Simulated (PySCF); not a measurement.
# FOTm (Tm(O)(F)): the cost of one run

Method: PBE0, Tm lcecp-1-SVP with ECP58, O def2-SVP, F def2-SVP; scalar-relativistic core potentials, no spin–orbit coupling; program: PySCF 2.14.0.

1 further run of the same task is left out (for a known fault of the program).

### Step 1. Where the work starts

3 atoms, charge 0, spin multiplicity 1.

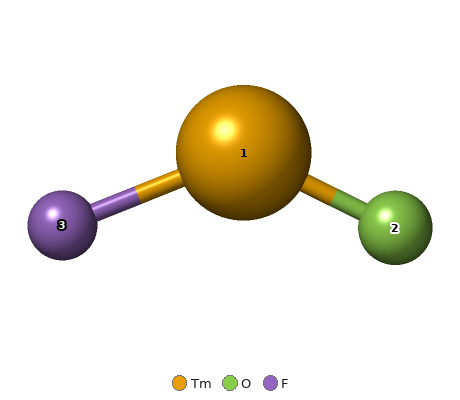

The starting geometry (thulium amber, oxygen green, fluorine purple); atoms are numbered from 1 in the order of the file.

Geometry (Å):

```xyz
3
charge 0, multiplicity 1
Tm    0.0000    0.0000    0.0000
O     1.6278    0.0000    0.7285
F    -1.8761    0.0000    0.8396
```

Formal oxidation states: Tm +3. Each metal's 12 4f electrons lie in its core potential, so multiplicities, spins and levels count the valence alone.

### Step 2. SCF at the start, singlet

The input, run.py (the lines that set the calculation):

```python
mol = gto.M(atom='''
Tm     0.00000     0.00000     0.00000
O      1.62780     0.00000     0.72850
F     -1.87610     0.00000     0.83960''',
    basis={'Tm': 'lcecp-1-SVP', 'O': 'def2-SVP', 'F': 'def2-SVP'},
    ecp={'Tm': 'lcecp-1-SVP'},
    charge=0, spin=0)
mf = dft.RKS(mol, xc='PBE0')
mf.grids.atom_grid = (50, 194)  # f atoms: unpruned, at least (60, 302)
mf = mf.density_fit()  # fitting sets: Tm AutoAux, O def2-universal-JKFIT, F def2-universal-JKFIT
mf.conv_tol = 1e-08; mf.max_cycle = 55
mf.kernel(dm0)  # dm0: free metal ions and neutral atoms
```

Started as:

```bash
> OMP_NUM_THREADS=2 python run.py
```

What time and memory should one allow on 2 threads of Arm Neoverse V1, shared host?

About 1.7 s, with a peak of 0.31 GiB.
